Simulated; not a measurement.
# ZrSi3O8: band-structure calculation (part 1 of 2)

System: ZrSi3O8 (12 atoms in the cell).
Method: DFT, PBE with spin-orbit coupling, plane waves, PAW.

The structure was built on a prototype by a generator; it need not be a known phase. The geometry comes from this level: r2SCAN. Figures and captions count atoms from 1; the log counts them from 0 in places.

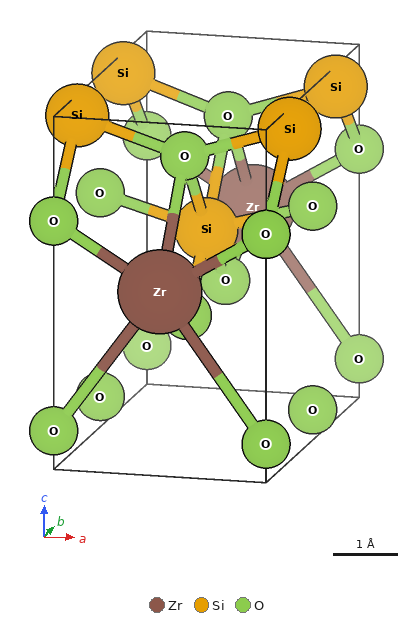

*The input geometry (ball-and-stick view of the cell of the calculation, seen slightly off an axis). An atom can appear more than once, as a periodic image.*

**Key numbers**

```csv
quantity,value
outcome,converged
space group (tolerance 0.01 Å),Pmm2 (25)
electrons treated,72
free energy,−10641.5207 eV
Fermi energy,8.644 eV
gap on the k-point mesh,3.73 eV
net moment of the cell,0.00 μB
integrated absolute moment,0.00 μB
pressure,6.88 GPa
largest force (length of the vector),0.447 eV/Å
hardware,"1 × NVIDIA H100 80GB HBM3, 2 threads of AMD EPYC (Zen 3), 144 GiB of memory available, shared host"
wall time,22 s (CPU time 39 s)
peak memory,1.6 GiB
```

**Notes**

The cell is under a pressure of 6.9 GPa at this level, so it is not at its equilibrium volume.

**Input file**
```yaml
crystal:
  lattice:
    - [3.4696375175, 0.0, 0.0]
    - [0.0, 5.8134416595, 0.0]
    - [0.0, 0.0, 5.7456741808]
  atoms:
    - { symbol: Zr, position: [0.5, 0.0, 0.521989651] }
    - { symbol: Si, position: [0.0, 0.747425042, -0.0581038759] }
    - { symbol: O, position: [0.5, 0.7054131462, 0.3837735361] }
    - { symbol: O, position: [0.0, 0.0, 0.1093572752] }
    - { symbol: O, position: [0.0, 0.0, 0.7036022645] }
    - { symbol: O, position: [0.5, 0.7343275979, 0.8430847649] }
    - { symbol: Si, position: [0.5, 0.5, 0.5788836182] }
    - { symbol: Si, position: [0.0, 0.252574958, -0.0581038759] }
    - { symbol: O, position: [0.5, 0.2945868538, 0.3837735361] }
    - { symbol: O, position: [0.0, 0.5, 0.0856804378] }
    - { symbol: O, position: [0.0, 0.5, 0.6629779032] }
    - { symbol: O, position: [0.5, 0.2656724021, 0.8430847649] }
kpoints:
  mp_grid: { grid: [8, 4, 4] }
  band_path:
    path:
      - [0.0, 0.0, 0.0]
      - [0.5, 0.0, 0.0]
      - [0.5, 0.5, 0.0]
      - [0.0, 0.5, 0.0]
      - [0.0, 0.0, 0.5]
      - [0.5, 0.0, 0.5]
      - [0.5, 0.5, 0.5]
      - [0.0, 0.5, 0.5]
    npoints: 1
hamiltonian:
  xc: pbe
scf:
  occupations: { method: fixed }
  n_extra_bands: 14
magnetization:
  noncollinear: true
  spin_orbit: true
output:
  forces: true
  stress: true
  eigenvalues: true
  write_density: true
  write_potential: true
  elf: true
  volumetric_format: npy
```

**The program's output**
```
scf.n_extra_bands = 14 over 72 filled bands (N_el = 72.0): the run solves 86 bands
Engine: dft, x86_64-unknown-linux-gnu
Pseudopotentials: kind: paw_fr
Pseudopotential: Zr, paw_fr, valence charge 12, recommended cutoff 420 eV (normal), Zr.paw#standard-fr
Pseudopotential: Si, paw_fr, valence charge 4, recommended cutoff 420 eV (normal), Si.paw#standard-fr
Pseudopotential: O, paw_fr, valence charge 6, recommended cutoff 420 eV (normal), O.paw#standard-fr
Functional definition: PBE
  parameter kappa = 0.804
  parameter beta = 0.06672455060314922
  exchange = pbe_x(kappa = kappa, mu = beta*pi^2/3)
  correlation = pbe_c(beta = beta)
non-collinear run that drives no moment, with spin-orbit: no starting moment large enough to seed its density (crystal.atoms[].spin), no starting occupations that ask for one, no magnetisation constraint and no magnetic field, so the semilocal B_xc is pinned to zero
Crystal: 12 atoms, lattice volume = 115.893 Å³
Basis set: ecut = 420 eV, 2251 PW (Γ), exchange–correlation on 48×80×80 points (8 copies of the dense FFT grid, shifted against one another)
Bands: 86, of which v1, the nominal top of the filled ones, is band 72 counted from 1 (71 counted from 0)
Symmetry: 4 space group operations + 4 with time reversal
Magnetic group: BNS 25.58 (UNI 156), of the structure as read, at distance tolerance 4.9e-5 Å
k-points: 45 of 128 (time reversal used)
Projection manifold: j_resolved (fully-relativistic pseudo-atomic orbitals)
Non-local potential: Zr, projectors of the file, l = 0: 3, l = 1: 4, l = 2: 4, l = 3: 4
Non-local potential: Si, projectors of the file, l = 0: 2, l = 1: 4, l = 2: 4
Non-local potential: O, projectors of the file, l = 0: 2, l = 1: 4, l = 2: 2
PAW form: soft (Blöchl's): semilocal exchange-correlation on the pseudo side does not see the compensation charge
PAW one-centre angular grid: Zr, 590 points (default); XC on 64 Gauss nodes
PAW one-centre angular grid: Si, 110 points (default); XC on 64 Gauss nodes
PAW one-centre angular grid: O, 110 points (default); XC on 64 Gauss nodes
Initial density: superposition of atomic densities (chi_scale 0.1, normalization cell, long waves kept (reshape's long-wave potential 0.20 eV rms))
Initial wavefunctions: pseudopotential atomic-orbital guess
Functional: x = pbe(κ = 0.804, μ = 0.2195149727645171), c = pbe(β = 0.06672455060314922)
SCF iter   1: F=—  HF=-10647.552321 eV  |F-HF|=—  |Δ(HF+E_count)|=         —  Δρ=1.09e-1  dr2=1.88e1  dr2_m=0.00e0 (ungated)  ethr=3.10e-3  |M|=0.00e0 ∫|m|=0.00e0 μB  |m|>n=0.0e0 m-floor=0.0e0 τ_xc=0.0e0  β_m=0.30  ⟨swp⟩=5.0  Hψ=17259  notcnv=0  defer=433
preconditioner: auto → Resta (q_TF=auto, 2.520 Å⁻¹)  ε∞=5.8  [insulator: Δε(μ)=2.462 eV  Ē_g=12.581 eV  n_scr=38 (ndim 8)  ℏωp=27.6 eV  f_vac=0.000  ε∞_Penn≈5.8]
spin=Noncollinear: Resta preconditioning applied to the charge; magnetization (m_x, m_y, m_z) channels mix plain (no charge-response kernel on spin).
SCF iter   2: F=—  HF=-10643.992150 eV  |F-HF|=—  |Δ(HF+E_count)|=    3.56e0  Δρ=6.73e-2  dr2=8.33e0  dr2_m=0.00e0 (ungated)  ethr=3.10e-3  |M|=0.00e0 ∫|m|=0.00e0 μB  |m|>n=0.0e0 m-floor=0.0e0 τ_xc=0.0e0  β_m=0.54  ⟨swp⟩=2.3  Hψ=7060  notcnv=0  defer=421
SCF iter   3: F=—  HF=-10641.584240 eV  |F-HF|=—  |Δ(HF+E_count)|=    2.41e0  Δρ=1.92e-2  dr2=4.86e-1  dr2_m=0.00e0 (ungated)  ethr=3.10e-3  |M|=0.00e0 ∫|m|=0.00e0 μB  |m|>n=0.0e0 m-floor=0.0e0 τ_xc=0.0e0  β_m=0.61  ⟨swp⟩=4.1  Hψ=8415  notcnv=0  defer=429
SCF iter   4: F=—  HF=-10641.517864 eV  |F-HF|=—  |Δ(HF+E_count)|=   6.64e-2  Δρ=8.22e-3  dr2=4.96e-2  dr2_m=0.00e0 (ungated)  ethr=6.75e-4  |M|=0.00e0 ∫|m|=0.00e0 μB  |m|>n=0.0e0 m-floor=0.0e0 τ_xc=0.0e0  β_m=0.75  ⟨swp⟩=2.8  Hψ=6569  notcnv=0  defer=435
SCF iter   5: F=—  HF=-10641.521489 eV  |F-HF|=—  |Δ(HF+E_count)|=   3.63e-3  Δρ=3.25e-3  dr2=1.21e-2  dr2_m=0.00e0 (ungated)  ethr=6.89e-5  |M|=0.00e0 ∫|m|=0.00e0 μB  |m|>n=0.0e0 m-floor=0.0e0 τ_xc=0.0e0  β_m=0.67  ⟨swp⟩=2.0  Hψ=6239  notcnv=0  defer=449
SCF iter   6: F=—  HF=-10641.520203 eV  |F-HF|=—  |Δ(HF+E_count)|=   1.29e-3  Δρ=9.51e-4  dr2=1.03e-3  dr2_m=0.00e0 (ungated)  ethr=1.69e-5  |M|=0.00e0 ∫|m|=0.00e0 μB  |m|>n=0.0e0 m-floor=0.0e0 τ_xc=0.0e0  β_m=0.83  ⟨swp⟩=2.3  Hψ=6055  notcnv=0  defer=450
SCF iter   7: F=—  HF=-10641.520732 eV  |F-HF|=—  |Δ(HF+E_count)|=   5.29e-4  Δρ=3.93e-4  dr2=1.59e-4  dr2_m=0.00e0 (ungated)  ethr=1.44e-6  |M|=0.00e0 ∫|m|=0.00e0 μB  |m|>n=0.0e0 m-floor=0.0e0 τ_xc=0.0e0  β_m=0.78  ⟨swp⟩=2.0  Hψ=6466  notcnv=0  defer=450
SCF iter   8: F=—  HF=-10641.520653 eV  |F-HF|=—  |Δ(HF+E_count)|=   7.88e-5  Δρ=1.62e-4  dr2=3.01e-5  dr2_m=0.00e0 (ungated)  ethr=2.21e-7  |M|=0.00e0 ∫|m|=0.00e0 μB  |m|>n=0.0e0 m-floor=0.0e0 τ_xc=0.0e0  β_m=0.78  ⟨swp⟩=2.0  Hψ=6175  notcnv=0  defer=418
SCF iter   9: F=—  HF=-10641.520714 eV  |F-HF|=—  |Δ(HF+E_count)|=   6.09e-5  Δρ=5.86e-5  dr2=3.88e-6  dr2_m=0.00e0 (ungated)  ethr=4.18e-8  |M|=0.00e0 ∫|m|=0.00e0 μB  |m|>n=0.0e0 m-floor=0.0e0 τ_xc=0.0e0  β_m=0.87  ⟨swp⟩=2.0  Hψ=6309  notcnv=0  defer=388
SCF iter  10: F=—  HF=-10641.520714 eV  |F-HF|=—  |Δ(HF+E_count)|=   1.25e-7  Δρ=2.10e-5  dr2=5.65e-7  dr2_m=0.00e0 (ungated)  ethr=5.39e-9  |M|=0.00e0 ∫|m|=0.00e0 μB  |m|>n=0.0e0 m-floor=0.0e0 τ_xc=0.0e0  β_m=0.93  ⟨swp⟩=2.0  Hψ=5294  notcnv=0  defer=388
SCF iter  11: F=—  HF=-10641.520714 eV  |F-HF|=—  |Δ(HF+E_count)|=   2.98e-8  Δρ=1.21e-5  dr2=1.22e-7  dr2_m=0.00e0 (ungated)  ethr=1.39e-10  |M|=0.00e0 ∫|m|=0.00e0 μB  |m|>n=0.0e0 m-floor=0.0e0 τ_xc=0.0e0  β_m=0.78  ⟨swp⟩=20.3  Hψ=35864  notcnv=0
SCF iter  12: F=-10641.520714 eV  HF=-10641.520714 eV  |F-HF|=3.48e-9  |Δ(HF+E_count)|=   2.22e-8  Δρ=2.90e-6  dr2=1.00e-8  dr2_m=0.00e0 (ungated)  ethr=1.39e-10  |M|=0.00e0 ∫|m|=0.00e0 μB  |m|>n=0.0e0 m-floor=0.0e0 τ_xc=0.0e0  ⟨swp⟩=11.1  Hψ=37708  notcnv=0
SCF 1 converged in 12 iterations: F = -10641.520714 eV  dr2 = 1.00e-8
  greatest PAW one-centre occupation: 0.996 electrons in one spin orbital (limit 2), on the Zr atom at site 0 (counted from 0), in its partial waves of l = 0
```

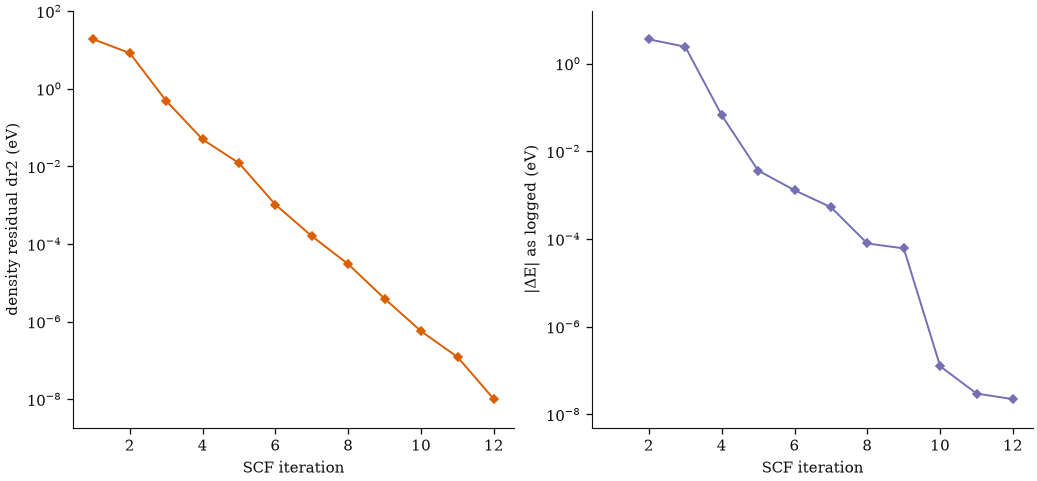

*Convergence of the self-consistent field: density residual dr2 and size of the energy change against the SCF iteration.*

The residual falls at every step.

```
NSCF: frozen V_eff on 8 k-points
SCF converged after 12 iterations
Magnetization: |M| = 0.0000 μB,  M = (+0.0000, +0.0000, +0.0000) μB
Absolute magnetization: 0.0000 μB (∫|m|)
  site 0: m = (+0.0000, +0.0000, +0.0000) μB, |m| = 0.0000 μB  (R = 0.78 Å)
  site 1: m = (+0.0000, +0.0000, +0.0000) μB, |m| = 0.0000 μB  (R = 0.68 Å)
  site 2: m = (+0.0000, +0.0000, +0.0000) μB, |m| = 0.0000 μB  (R = 0.68 Å)
  site 3: m = (+0.0000, +0.0000, +0.0000) μB, |m| = 0.0000 μB  (R = 0.72 Å)
  site 4: m = (+0.0000, +0.0000, +0.0000) μB, |m| = 0.0000 μB  (R = 0.83 Å)
  site 5: m = (+0.0000, +0.0000, +0.0000) μB, |m| = 0.0000 μB  (R = 0.75 Å)
  site 6: m = (+0.0000, +0.0000, +0.0000) μB, |m| = 0.0000 μB  (R = 0.68 Å)
  site 7: m = (+0.0000, +0.0000, +0.0000) μB, |m| = 0.0000 μB  (R = 0.68 Å)
  site 8: m = (+0.0000, +0.0000, +0.0000) μB, |m| = 0.0000 μB  (R = 0.68 Å)
  site 9: m = (+0.0000, +0.0000, +0.0000) μB, |m| = 0.0000 μB  (R = 0.68 Å)
  site 10: m = (+0.0000, +0.0000, +0.0000) μB, |m| = 0.0000 μB  (R = 0.74 Å)
  site 11: m = (+0.0000, +0.0000, +0.0000) μB, |m| = 0.0000 μB  (R = 0.75 Å)
Free energy (F): -10641.520714 eV
Harris-Foulkes:  -10641.520714 eV  (|F-HF|=3.48e-9)
Internal energy: -10641.520714 eV  (E = F + TS)
E sigma→0 (E₀):  -10641.520714 eV
Fermi energy:    8.644229 eV
--- Per-component energies (eV) ---
  E_band       = -84.839817
  E_kinetic    = 1902.207615
  E_local      = -3582.738214  (includes V_loc(G=0)·N_el)
  E_nonlocal   = 526.934100
  E_hartree    = 1272.588195
  E_xc         = -927.696729
  E_vxc        = -1099.024776  (∫ρ·V_xc dr)
  E_paw        = -5760.889396  (= ΣΔE_a)
  E_vpaw       = -377.413115  (= ΣTr[D̂ρ^β])
  E_aug_tail   = 0.020041  (compensation charges beyond the density's cutoff)
  E_ewald      = -4071.946327
  E_smearing   = -0.000000  (= −TS)
  E_closure    = -0.000000  (closes the sum)
  Σ components = -10641.520714   (vs F -10641.520714, Δ=0.00e0)
--- Forces (eV/Å), atoms counted from 1 ---
  atom   1  Zr     0.00000000     0.00000000     0.07684653
  atom   2  Si     0.00000000     0.04749074    -0.13484104
  atom   3  O      0.00000000     0.13544780    -0.37589115
  atom   4  O      0.00000000     0.00000000     0.32603331
  atom   5  O      0.00000000     0.00000000    -0.08887016
  atom   6  O     -0.00000000     0.03723727    -0.01994611
  atom   7  Si     0.00000000     0.00000000     0.30258026
  atom   8  Si     0.00000000    -0.04749074    -0.13484104
  atom   9  O      0.00000000    -0.13544780    -0.37589115
  atom  10  O      0.00000000     0.00000000     0.44676872
  atom  11  O      0.00000000     0.00000000    -0.00195575
  atom  12  O      0.00000000    -0.03723727    -0.01994611
  max |Σ_I F_I| component: 4.63e-5 eV/Å
--- Stress (GPa, compression-positive) ---
        6.903753       0.000000       0.000000
        0.000000       7.110252       0.000000
        0.000000       0.000000       6.624289
  P = ⅓ Tr σ = 6.8794 GPa (68.794 kbar)
--- Band table (eV; the first three rows and the last of 45) ---
  k-point 0: bands = ["-38.5007", "-38.5007", "-18.1310", "-18.1310", "-16.6679", "-16.6679", "-16.2712", "-16.2712", "-12.0843", "-12.0843", "-10.1966", "-10.1966", "-9.9401", "-9.9401", "-9.2698", "-9.2698", "-8.9308", "-8.9308", "-8.5769", "-8.5769", "-8.3777", "-8.3777", "-7.1944", "-7.1944", "0.8749", "0.8749", "1.1031", "1.1031", "1.9790", "1.9790", "2.4588", "2.4588", "2.9482", "2.9482", "3.0134", "3.0134", "3.3299", "3.3299", "3.4071", "3.4071", "3.8713", "3.8713", "4.1829", "4.1829", "5.1306", "5.1306", "5.1504", "5.1504", "5.7747", "5.7747", "5.8096", "5.8096", "6.2573", "6.2573", "6.6834", "6.6834", "6.7284", "6.7284", "7.0596", "7.0596", "7.1144", "7.1144", "7.4512", "7.4512", "7.9154", "7.9154", "8.1155", "8.1155", "8.3478", "8.3478", "8.5435", "8.5435", "12.3753", "12.3753", "13.2814", "13.2814", "14.2995", "14.2995", "14.3897", "14.3897", "14.8844", "14.8844", "15.5630", "15.5630", "16.4654", "16.4654"]
```
